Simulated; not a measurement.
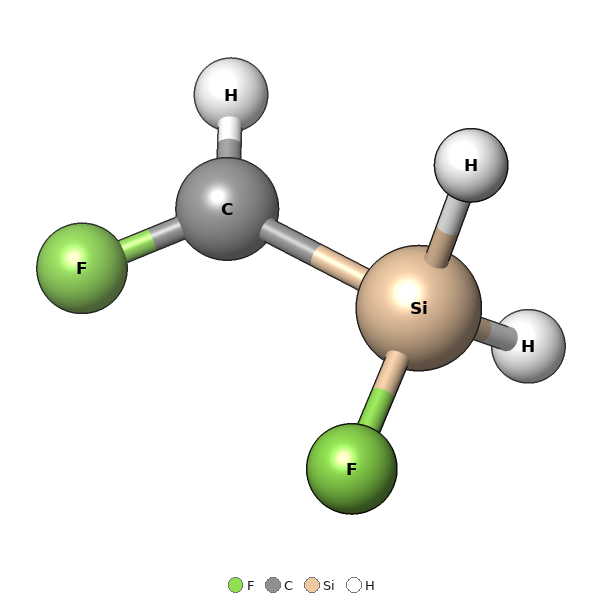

Charge +1, singlet. Computed geometry: PBE-D4/def2-SVP optimisation. No frequency run is at hand to confirm it as a minimum. Properties computed with RKS PBE-D4/def2-SVP.

Q: Estimate the dispersion correction.

A: −8.4 kJ/mol.

The run behind this (7 atoms in its input) took 20 s of wall time on 2 threads of Arm Neoverse V1. The host was shared, so the time is rough. The program was a development build.
